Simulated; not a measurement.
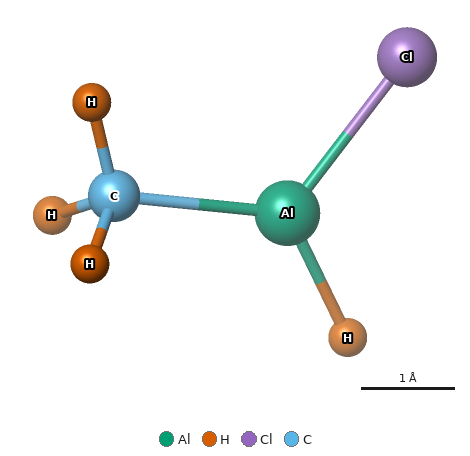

Fig. 1: The structure as given in the input (ball-and-stick view, seen at a tilt). Sticks mark near contacts. Bond lengths as drawn: Al–C 1.95 Å, Al–Cl 2.12 Å, Al–H 1.58 Å and C–H 1.10 to 1.11 Å.

**Molecular dynamics of CH4AlCl (part 1 of 4)**

CH4AlCl, computed with RKS B3LYP-D4/def2-SVP.

It belongs to a series of runs on one base structure; here: dynamics from the start.

The input:
```yaml
crystal:
  periodic: [false, false, false]
  atoms:
    - { symbol: Al, position_ang: [-0.005985, 0.001069, -0.002182] }
    - { symbol: H, position_ang: [0.092647, -0.0028, 1.573557] }
    - { symbol: Cl, position_ang: [1.834596, 0.000196, -1.05302] }
    - { symbol: C, position_ang: [-1.67813, 0.002278, -1.000272] }
    - { symbol: H, position_ang: [-2.262918, -0.907865, -0.774941] }
    - { symbol: H, position_ang: [-2.309256, 0.859105, -0.703964] }
    - { symbol: H, position_ang: [-1.526454, 0.048017, -2.089878] }
basis:
  gaussian: { orbitals: def2-SVP }
hamiltonian:
  xc: b3lyp
  dispersion: d4
md:
  timestep: 1.0
  n_steps: 250
  ensemble: nvt_nose_hoover
  temperature: 300.0
  initial_velocities: maxwell_boltzmann
  seed: 909743
  nose_hoover: { tau: 50.0, chain_length: 3 }
  masses: [{ species: H, mass: 2.014 }]
```

Machine: 1 thread of Intel Xeon (Granite Rapids), 32 GiB of memory available, shared host.

Launch command:
```bash
dft run input.yaml --threads 1 --pin off --max-ram 2048MiB --backend cpu --events-out ev --progress --plain --runs-dir out
```

What the program printed:
```
Engine: dft, x86_64-unknown-linux-gnu
Functional definition: B3LYP
  parameter a0 = 0.2
  parameter ax = 0.72
  parameter ac = 0.81
  exchange = (1 - a0 - ax)*slater_x + ax*b88_x + a0*exact_x
  correlation = (1 - ac)*vwn_rpa_c + ac*lyp_c
721 factors; integrals over basis functions are off by at most 6.4e-4 eV
mean field evaluation 1: about -20212.1585 eV, gradient 4.8e1 eV
mean field evaluation 2: about -20208.2399 eV, gradient 5.7e1 eV
mean field evaluation 4: about -20217.9967 eV, gradient 1.8e0 eV
mean field evaluation 8: about -20218.0106 eV, gradient 6.1e-2 eV
mean field -20218.01063954 eV, -742.9981867432 hartree, gradient 6.1e-5 eV, S^2 0.000000; 0 other end points of the search recorded, 0 dependent functions left out
the calculation of the forces begins
reference -20218.01086932 eV, -742.9981951875 hartree; 20, 20 occupied and 50, 50 virtual orbitals, 721 factors
md step     0: t =     0.00 fs  T =   300.0 K  F+E_penalty+E_count = -20218.19061588 eV  E_kin = 0.193890 eV  conserved = -20217.99672588 eV  (24 SCF iters)
these checks for a lower state are left out or cut short: starts, cluster_reference, orbital_swaps, neighbouring_geometries, increment
721 factors; integrals over basis functions are off by at most 6.0e-4 eV
mean field evaluation 16: about -20217.9948 eV, gradient 9.5e-1 eV
mean field -20218.00251673 eV, -742.9978882354 hartree, gradient 7.7e-5 eV, S^2 0.000000; 0 other end points of the search recorded, 0 dependent functions left out
the calculation of the forces begins
reference -20218.00274591 eV, -742.9978966579 hartree; 20, 20 occupied and 50, 50 virtual orbitals, 721 factors
md step     1: t =     1.00 fs  T =   288.0 K  F+E_penalty+E_count = -20218.18278395 eV  E_kin = 0.186134 eV  conserved = -20217.99665072 eV  (25 SCF iters, 3 dispersion substeps)
[... from here on the SCF iterations and repeated set-up lines of each step are left out, up to the last step ...]
md step     2: t =     2.00 fs  T =   254.6 K  F+E_penalty+E_count = -20218.16083711 eV  E_kin = 0.164578 eV  conserved = -20217.99626737 eV  (25 SCF iters, 3 dispersion substeps)
md step     3: t =     3.00 fs  T =   209.4 K  F+E_penalty+E_count = -20218.13103761 eV  E_kin = 0.135335 eV  conserved = -20217.99573519 eV  (24 SCF iters, 3 dispersion substeps)
md step     4: t =     4.00 fs  T =   165.0 K  F+E_penalty+E_count = -20218.10183846 eV  E_kin = 0.106637 eV  conserved = -20217.99528291 eV  (25 SCF iters, 3 dispersion substeps)
md step     5: t =     5.00 fs  T =   132.2 K  F+E_penalty+E_count = -20218.08036088 eV  E_kin = 0.085430 eV  conserved = -20217.99508508 eV  (23 SCF iters, 3 dispersion substeps)
md step     6: t =     6.00 fs  T =   115.7 K  F+E_penalty+E_count = -20218.06972660 eV  E_kin = 0.074799 eV  conserved = -20217.99517734 eV  (22 SCF iters, 3 dispersion substeps)
md step     7: t =     7.00 fs  T =   113.7 K  F+E_penalty+E_count = -20218.06854421 eV  E_kin = 0.073470 eV  conserved = -20217.99545035 eV  (23 SCF iters, 3 dispersion substeps)
md step     8: t =     8.00 fs  T =   119.8 K  F+E_penalty+E_count = -20218.07260857 eV  E_kin = 0.077429 eV  conserved = -20217.99572176 eV  (25 SCF iters, 3 dispersion substeps)
md step     9: t =     9.00 fs  T =   127.8 K  F+E_penalty+E_count = -20218.07768299 eV  E_kin = 0.082593 eV  conserved = -20217.99584802 eV  (24 SCF iters, 3 dispersion substeps)
md step    10: t =    10.00 fs  T =   134.4 K  F+E_penalty+E_count = -20218.08166681 eV  E_kin = 0.086882 eV  conserved = -20217.99581077 eV  (24 SCF iters, 3 dispersion substeps)
md step    11: t =    11.00 fs  T =   140.0 K  F+E_penalty+E_count = -20218.08485100 eV  E_kin = 0.090477 eV  conserved = -20217.99572069 eV  (25 SCF iters, 3 dispersion substeps)
md step    12: t =    12.00 fs  T =   145.9 K  F+E_penalty+E_count = -20218.08828692 eV  E_kin = 0.094296 eV  conserved = -20217.99571248 eV  (25 SCF iters, 3 dispersion substeps)
md step    13: t =    13.00 fs  T =   151.9 K  F+E_penalty+E_count = -20218.09182470 eV  E_kin = 0.098160 eV  conserved = -20217.99581809 eV  (25 SCF iters, 3 dispersion substeps)
md step    14: t =    14.00 fs  T =   155.3 K  F+E_penalty+E_count = -20218.09366633 eV  E_kin = 0.100368 eV  conserved = -20217.99593909 eV  (25 SCF iters, 3 dispersion substeps)
md step    15: t =    15.00 fs  T =   153.3 K  F+E_penalty+E_count = -20218.09184263 eV  E_kin = 0.099073 eV  conserved = -20217.99594041 eV  (25 SCF iters, 3 dispersion substeps)
md step    16: t =    16.00 fs  T =   145.7 K  F+E_penalty+E_count = -20218.08623431 eV  E_kin = 0.094189 eV  conserved = -20217.99577190 eV  (25 SCF iters, 3 dispersion substeps)
md step    17: t =    17.00 fs  T =   136.3 K  F+E_penalty+E_count = -20218.07932730 eV  E_kin = 0.088104 eV  conserved = -20217.99551400 eV  (25 SCF iters, 3 dispersion substeps)
md step    18: t =    18.00 fs  T =   130.8 K  F+E_penalty+E_count = -20218.07499590 eV  E_kin = 0.084540 eV  conserved = -20217.99532231 eV  (25 SCF iters, 3 dispersion substeps)
md step    19: t =    19.00 fs  T =   133.5 K  F+E_penalty+E_count = -20218.07613216 eV  E_kin = 0.086292 eV  conserved = -20217.99531886 eV  (25 SCF iters, 3 dispersion substeps)
md step    20: t =    20.00 fs  T =   144.5 K  F+E_penalty+E_count = -20218.08275923 eV  E_kin = 0.093414 eV  conserved = -20217.99551214 eV  (25 SCF iters, 3 dispersion substeps)
md step    21: t =    21.00 fs  T =   159.4 K  F+E_penalty+E_count = -20218.09185628 eV  E_kin = 0.103020 eV  conserved = -20217.99580087 eV  (25 SCF iters, 3 dispersion substeps)
md step    22: t =    22.00 fs  T =   171.3 K  F+E_penalty+E_count = -20218.09889273 eV  E_kin = 0.110733 eV  conserved = -20217.99604046 eV  (25 SCF iters, 3 dispersion substeps)
md step    23: t =    23.00 fs  T =   174.6 K  F+E_penalty+E_count = -20218.10009281 eV  E_kin = 0.112862 eV  conserved = -20217.99611447 eV  (25 SCF iters, 3 dispersion substeps)
md step    24: t =    24.00 fs  T =   167.5 K  F+E_penalty+E_count = -20218.09428945 eV  E_kin = 0.108227 eV  conserved = -20217.99598267 eV  (25 SCF iters, 3 dispersion substeps)
md step    25: t =    25.00 fs  T =   152.8 K  F+E_penalty+E_count = -20218.08355444 eV  E_kin = 0.098786 eV  conserved = -20217.99570348 eV  (25 SCF iters, 3 dispersion substeps)
md step    26: t =    26.00 fs  T =   137.3 K  F+E_penalty+E_count = -20218.07227298 eV  E_kin = 0.088764 eV  conserved = -20217.99540818 eV  (25 SCF iters, 3 dispersion substeps)
md step    27: t =    27.00 fs  T =   128.0 K  F+E_penalty+E_count = -20218.06509399 eV  E_kin = 0.082695 eV  conserved = -20217.99522301 eV  (23 SCF iters, 3 dispersion substeps)
md step    28: t =    28.00 fs  T =   129.3 K  F+E_penalty+E_count = -20218.06496645 eV  E_kin = 0.083541 eV  conserved = -20217.99519269 eV  (23 SCF iters, 3 dispersion substeps)
md step    29: t =    29.00 fs  T =   142.3 K  F+E_penalty+E_count = -20218.07242389 eV  E_kin = 0.091961 eV  conserved = -20217.99527294 eV  (25 SCF iters, 3 dispersion substeps)
md step    30: t =    30.00 fs  T =   165.3 K  F+E_penalty+E_count = -20218.08620206 eV  E_kin = 0.106845 eV  conserved = -20217.99540110 eV  (25 SCF iters, 3 dispersion substeps)
md step    31: t =    31.00 fs  T =   195.2 K  F+E_penalty+E_count = -20218.10417715 eV  E_kin = 0.126159 eV  conserved = -20217.99555990 eV  (25 SCF iters, 3 dispersion substeps)
md step    32: t =    32.00 fs  T =   227.8 K  F+E_penalty+E_count = -20218.12365852 eV  E_kin = 0.147236 eV  conserved = -20217.99577360 eV  (25 SCF iters, 3 dispersion substeps)
md step    33: t =    33.00 fs  T =   257.6 K  F+E_penalty+E_count = -20218.14108215 eV  E_kin = 0.166516 eV  conserved = -20217.99604010 eV  (25 SCF iters, 3 dispersion substeps)
md step    34: t =    34.00 fs  T =   277.9 K  F+E_penalty+E_count = -20218.15206684 eV  E_kin = 0.179633 eV  conserved = -20217.99628628 eV  (24 SCF iters, 3 dispersion substeps)
md step    35: t =    35.00 fs  T =   282.4 K  F+E_penalty+E_count = -20218.15251808 eV  E_kin = 0.182486 eV  conserved = -20217.99640231 eV  (25 SCF iters, 3 dispersion substeps)
md step    36: t =    36.00 fs  T =   267.4 K  F+E_penalty+E_count = -20218.14030272 eV  E_kin = 0.172852 eV  conserved = -20217.99631886 eV  (25 SCF iters, 3 dispersion substeps)
md step    37: t =    37.00 fs  T =   234.4 K  F+E_penalty+E_count = -20218.11636948 eV  E_kin = 0.151503 eV  conserved = -20217.99604425 eV  (25 SCF iters, 3 dispersion substeps)
md step    38: t =    38.00 fs  T =   189.1 K  F+E_penalty+E_count = -20218.08471361 eV  E_kin = 0.122232 eV  conserved = -20217.99564596 eV  (25 SCF iters, 3 dispersion substeps)
md step    39: t =    39.00 fs  T =   140.6 K  F+E_penalty+E_count = -20218.05137360 eV  E_kin = 0.090901 eV  conserved = -20217.99522395 eV  (25 SCF iters, 3 dispersion substeps)
md step    40: t =    40.00 fs  T =    98.9 K  F+E_penalty+E_count = -20218.02284822 eV  E_kin = 0.063896 eV  conserved = -20217.99489468 eV  (25 SCF iters, 3 dispersion substeps)
md step    41: t =    41.00 fs  T =    71.6 K  F+E_penalty+E_count = -20218.00423597 eV  E_kin = 0.046299 eV  conserved = -20217.99476184 eV  (23 SCF iters, 3 dispersion substeps)
md step    42: t =    42.00 fs  T =    62.4 K  F+E_penalty+E_count = -20217.99762257 eV  E_kin = 0.040314 eV  conserved = -20217.99485629 eV  (23 SCF iters, 3 dispersion substeps)
md step    43: t =    43.00 fs  T =    69.3 K  F+E_penalty+E_count = -20218.00162014 eV  E_kin = 0.044814 eV  conserved = -20217.99509431 eV  (22 SCF iters, 3 dispersion substeps)
md step    44: t =    44.00 fs  T =    87.4 K  F+E_penalty+E_count = -20218.01262950 eV  E_kin = 0.056510 eV  conserved = -20217.99532384 eV  (22 SCF iters, 3 dispersion substeps)
md step    45: t =    45.00 fs  T =   111.5 K  F+E_penalty+E_count = -20218.02709945 eV  E_kin = 0.072056 eV  conserved = -20217.99545036 eV  (25 SCF iters, 3 dispersion substeps)
md step    46: t =    46.00 fs  T =   138.3 K  F+E_penalty+E_count = -20218.04292346 eV  E_kin = 0.089356 eV  conserved = -20217.99552625 eV  (25 SCF iters, 3 dispersion substeps)
md step    47: t =    47.00 fs  T =   165.4 K  F+E_penalty+E_count = -20218.05871227 eV  E_kin = 0.106925 eV  conserved = -20217.99567790 eV  (25 SCF iters, 3 dispersion substeps)
md step    48: t =    48.00 fs  T =   189.2 K  F+E_penalty+E_count = -20218.07200447 eV  E_kin = 0.122267 eV  conserved = -20217.99592459 eV  (25 SCF iters, 3 dispersion substeps)
md step    49: t =    49.00 fs  T =   203.7 K  F+E_penalty+E_count = -20218.07899801 eV  E_kin = 0.131653 eV  conserved = -20217.99610996 eV  (25 SCF iters, 3 dispersion substeps)
md step    50: t =    50.00 fs  T =   204.6 K  F+E_penalty+E_count = -20218.07680332 eV  E_kin = 0.132231 eV  conserved = -20217.99604556 eV  (25 SCF iters, 3 dispersion substeps)
md step    51: t =    51.00 fs  T =   192.9 K  F+E_penalty+E_count = -20218.06620741 eV  E_kin = 0.124640 eV  conserved = -20217.99570045 eV  (25 SCF iters, 3 dispersion substeps)
md step    52: t =    52.00 fs  T =   175.8 K  F+E_penalty+E_count = -20218.05220984 eV  E_kin = 0.113594 eV  conserved = -20217.99523782 eV  (25 SCF iters, 3 dispersion substeps)
md step    53: t =    53.00 fs  T =   163.6 K  F+E_penalty+E_count = -20218.04168768 eV  E_kin = 0.105731 eV  conserved = -20217.99489173 eV  (25 SCF iters, 3 dispersion substeps)
md step    54: t =    54.00 fs  T =   164.4 K  F+E_penalty+E_count = -20218.03985877 eV  E_kin = 0.106227 eV  conserved = -20217.99482283 eV  (25 SCF iters, 3 dispersion substeps)
md step    55: t =    55.00 fs  T =   179.9 K  F+E_penalty+E_count = -20218.04771191 eV  E_kin = 0.116238 eV  conserved = -20217.99505016 eV  (25 SCF iters, 3 dispersion substeps)
md step    56: t =    56.00 fs  T =   204.7 K  F+E_penalty+E_count = -20218.06152170 eV  E_kin = 0.132301 eV  conserved = -20217.99547310 eV  (25 SCF iters, 3 dispersion substeps)
md step    57: t =    57.00 fs  T =   228.5 K  F+E_penalty+E_count = -20218.07429614 eV  E_kin = 0.147648 eV  conserved = -20217.99591210 eV  (25 SCF iters, 3 dispersion substeps)
md step    58: t =    58.00 fs  T =   239.8 K  F+E_penalty+E_count = -20218.07859598 eV  E_kin = 0.154955 eV  conserved = -20217.99614637 eV  (25 SCF iters, 3 dispersion substeps)
md step    59: t =    59.00 fs  T =   231.9 K  F+E_penalty+E_count = -20218.07009248 eV  E_kin = 0.149847 eV  conserved = -20217.99599211 eV  (25 SCF iters, 3 dispersion substeps)
md step    60: t =    60.00 fs  T =   207.0 K  F+E_penalty+E_count = -20218.05047862 eV  E_kin = 0.133759 eV  conserved = -20217.99545763 eV  (25 SCF iters, 3 dispersion substeps)
md step    61: t =    61.00 fs  T =   176.2 K  F+E_penalty+E_count = -20218.02736004 eV  E_kin = 0.113862 eV  conserved = -20217.99483041 eV  (25 SCF iters, 3 dispersion substeps)
md step    62: t =    62.00 fs  T =   153.2 K  F+E_penalty+E_count = -20218.00995657 eV  E_kin = 0.099017 eV  conserved = -20217.99449133 eV  (26 SCF iters, 3 dispersion substeps)
md step    63: t =    63.00 fs  T =   146.1 K  F+E_penalty+E_count = -20218.00341661 eV  E_kin = 0.094414 eV  conserved = -20217.99456405 eV  (25 SCF iters, 3 dispersion substeps)
md step    64: t =    64.00 fs  T =   154.0 K  F+E_penalty+E_count = -20218.00678073 eV  E_kin = 0.099518 eV  conserved = -20217.99482862 eV  (25 SCF iters, 3 dispersion substeps)
md step    65: t =    65.00 fs  T =   171.3 K  F+E_penalty+E_count = -20218.01596729 eV  E_kin = 0.110690 eV  conserved = -20217.99500210 eV  (25 SCF iters, 3 dispersion substeps)
md step    66: t =    66.00 fs  T =   193.5 K  F+E_penalty+E_count = -20218.02796692 eV  E_kin = 0.125090 eV  conserved = -20217.99499701 eV  (25 SCF iters, 3 dispersion substeps)
md step    67: t =    67.00 fs  T =   220.1 K  F+E_penalty+E_count = -20218.04238356 eV  E_kin = 0.142262 eV  conserved = -20217.99491702 eV  (25 SCF iters, 3 dispersion substeps)
md step    68: t =    68.00 fs  T =   252.1 K  F+E_penalty+E_count = -20218.06005787 eV  E_kin = 0.162927 eV  conserved = -20217.99492015 eV  (25 SCF iters, 3 dispersion substeps)
md step    69: t =    69.00 fs  T =   288.8 K  F+E_penalty+E_count = -20218.08066782 eV  E_kin = 0.186683 eV  conserved = -20217.99511621 eV  (25 SCF iters, 3 dispersion substeps)
md step    70: t =    70.00 fs  T =   325.3 K  F+E_penalty+E_count = -20218.10096317 eV  E_kin = 0.210247 eV  conserved = -20217.99552108 eV  (25 SCF iters, 3 dispersion substeps)
md step    71: t =    71.00 fs  T =   351.5 K  F+E_penalty+E_count = -20218.11450128 eV  E_kin = 0.227171 eV  conserved = -20217.99602943 eV  (25 SCF iters, 3 dispersion substeps)
md step    72: t =    72.00 fs  T =   355.2 K  F+E_penalty+E_count = -20218.11335157 eV  E_kin = 0.229534 eV  conserved = -20217.99640908 eV  (25 SCF iters, 3 dispersion substeps)
md step    73: t =    73.00 fs  T =   327.4 K  F+E_penalty+E_count = -20218.09176950 eV  E_kin = 0.211584 eV  conserved = -20217.99636916 eV  (25 SCF iters, 3 dispersion substeps)
md step    74: t =    74.00 fs  T =   269.4 K  F+E_penalty+E_count = -20218.05065654 eV  E_kin = 0.174113 eV  conserved = -20217.99573730 eV  (25 SCF iters, 3 dispersion substeps)
md step    75: t =    75.00 fs  T =   196.2 K  F+E_penalty+E_count = -20217.99999943 eV  E_kin = 0.126779 eV  conserved = -20217.99468408 eV  (25 SCF iters, 3 dispersion substeps)
md step    76: t =    76.00 fs  T =   132.1 K  F+E_penalty+E_count = -20217.95608796 eV  E_kin = 0.085374 eV  conserved = -20217.99374101 eV  (25 SCF iters, 3 dispersion substeps)
md step    77: t =    77.00 fs  T =    99.2 K  F+E_penalty+E_count = -20217.93345545 eV  E_kin = 0.064120 eV  conserved = -20217.99345005 eV  (21 SCF iters, 3 dispersion substeps)
md step    78: t =    78.00 fs  T =   105.1 K  F+E_penalty+E_count = -20217.93677603 eV  E_kin = 0.067935 eV  conserved = -20217.99390886 eV  (22 SCF iters, 3 dispersion substeps)
md step    79: t =    79.00 fs  T =   140.4 K  F+E_penalty+E_count = -20217.95923134 eV  E_kin = 0.090709 eV  conserved = -20217.99472457 eV  (24 SCF iters, 3 dispersion substeps)
md step    80: t =    80.00 fs  T =   186.3 K  F+E_penalty+E_count = -20217.98813095 eV  E_kin = 0.120426 eV  conserved = -20217.99539458 eV  (25 SCF iters, 3 dispersion substeps)
md step    81: t =    81.00 fs  T =   226.4 K  F+E_penalty+E_count = -20218.01247547 eV  E_kin = 0.146347 eV  conserved = -20217.99565512 eV  (25 SCF iters, 3 dispersion substeps)
md step    82: t =    82.00 fs  T =   252.7 K  F+E_penalty+E_count = -20218.02724879 eV  E_kin = 0.163308 eV  conserved = -20217.99553619 eV  (25 SCF iters, 3 dispersion substeps)
```

The B3LYP-D4/def2-SVP dynamics run behind this (7 atoms in its input) took 4.5 min (wall time) on one thread of Intel Xeon 6975P-C (Granite Rapids). The machine was shared with other jobs. The program was a development build.
